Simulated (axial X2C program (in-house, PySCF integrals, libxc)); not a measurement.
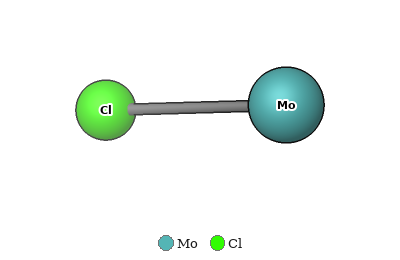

Fig. 1: The molecule at the reference distance of 2.296 Å.

## Relativistic diatomic calculation, with input and output: MoCl

- system: MoCl, single determinant with M_S = 5/2 and |Λ| = 0.
- method: PBE0, spin-free X2C-1e, Mo dyall-cv3z, Cl dyall-av3z (cores contracted) (axial X2C program (in-house, PySCF integrals, libxc))

## Input
```
{"zs": [42, 17], "q": 0, "bas": ["dyall-cv3z", "dyall-av3z"], "levels": ["PBE0", "HF", "TPSS"], "cc": true, "r0": 2.37, "thr": -1.0, "nmax": 90, "npts": 10, "nst": 2, "ntry": 6}
```

The line is the task of a batch: nuclear charges, charge, bases, the levels to run, a first guess of the distance and further settings. This report covers PBE0 without spin-orbit coupling. The log is that of the reference distance 2.296 Å, started from orbitals converged before.

The run was one of a batch that the task file lists, launched with:
```bash
python <driver script> task.json out
```

## Log
```
spin-free X2C-1e  PBE0
basis functions 216  fitting functions 990  grid points 5081
iter        total energy     max residual
   1      -4509.665672355     3.27e-05
   2      -4509.665672375     1.53e-05
   3      -4509.665672380     9.46e-06
converged
one-electron -6551.10409902  Coulomb 2029.72390452  exact exchange -37.59639090  xc functional -115.25029282  nuclear repulsion 164.56120583
```

## The points of the curve

```csv
R (Å),E (hartree),"dipole (D; origin at the first atom, positive when the second is positive)",highest filled (eV),lowest empty (eV)
2.158,−4509.660388,−3.69,−5.98,−2.32
2.227,−4509.664564,−4.10,−6.04,−2.48
2.296,−4509.665672,−4.50,−6.11,−2.64
2.376,−4509.664139,−4.97,−6.20,−2.82
2.457,−4509.660472,−5.44,−6.28,−2.99
```

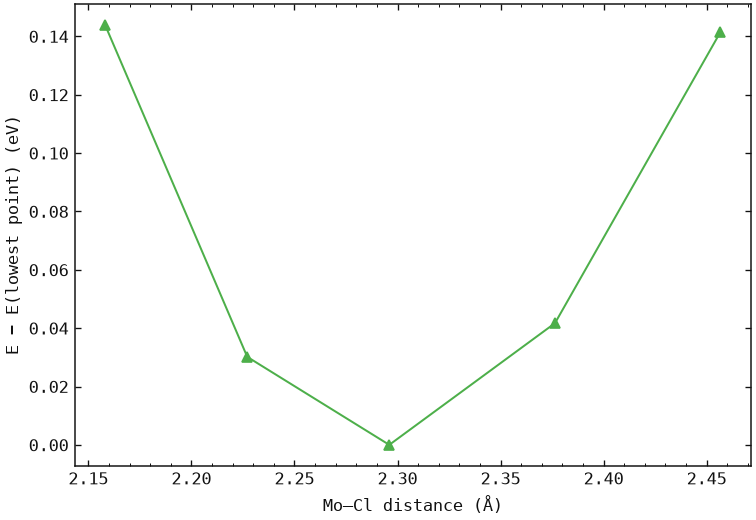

Fig. 2: Energy at 5 bond lengths, for one set of occupations held fixed; the line joins the points. A polynomial of degree 3 through 5 points gives rₑ = 2.292 Å, ωₑ = 373.1 cm⁻¹ and Bₑ = 0.1246 cm⁻¹. The minimum lies 3.76 eV below Mo + Cl, each computed as one determinant at the same level.

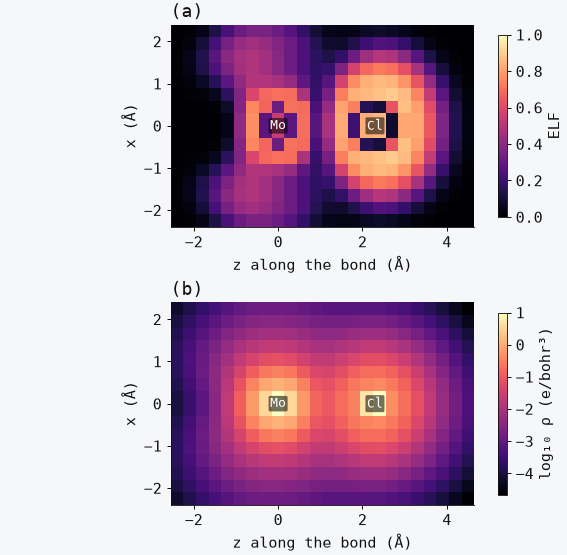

Fig. 3: (a) electron localisation function; (b) electron density on a logarithmic scale, in a plane that holds the axis, at 2.30 Å, on points 0.3 Å apart (one half computed, the other mirrored); the structure near the nuclei is finer than these points.

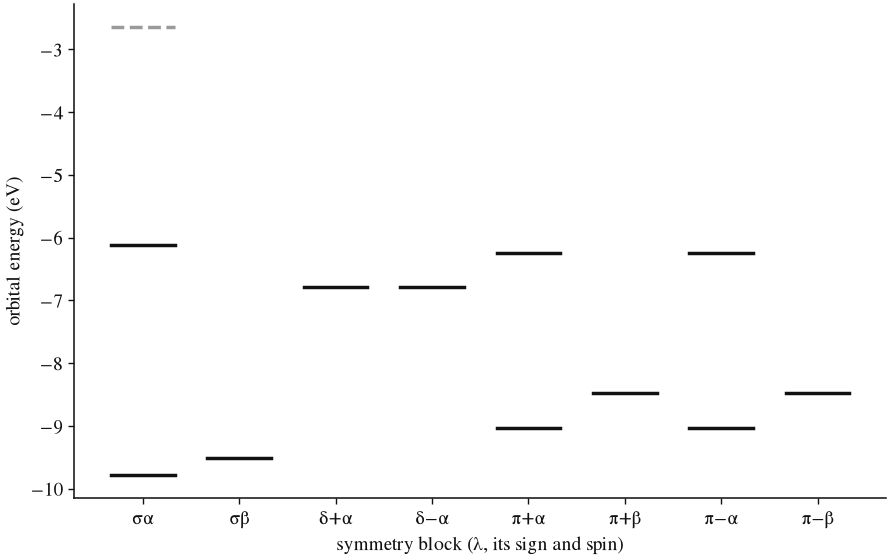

Fig. 4: Orbital energies near the frontier at 2.30 Å, filled (solid) and empty (dashed); a label such as π−α means λ = −1 and α spin. The highest filled orbital (σα; 43 % Mo d, 42 % Mo s) lies at −6.11 eV, the lowest empty one (σα; 36 % Mo p, 26 % Mo s) at −2.64 eV.

## Key numbers

- outcome: converged
- bond length rₑ: 2.292 Å
- ωₑ: 373.1 cm⁻¹
- energy at the minimum: −4509.66568 hartree
- depth below the fragments: 3.76 eV
- largest ⟨S²⟩ along the curve: 8.77
- hardware: 1 thread of Intel Xeon (Sapphire Rapids), 16 GiB of memory available, shared host
- wall time: 7.4 s
- peak memory: 0.85 GiB

## Notes

Caveats: 5 of the 10 points asked for were kept.
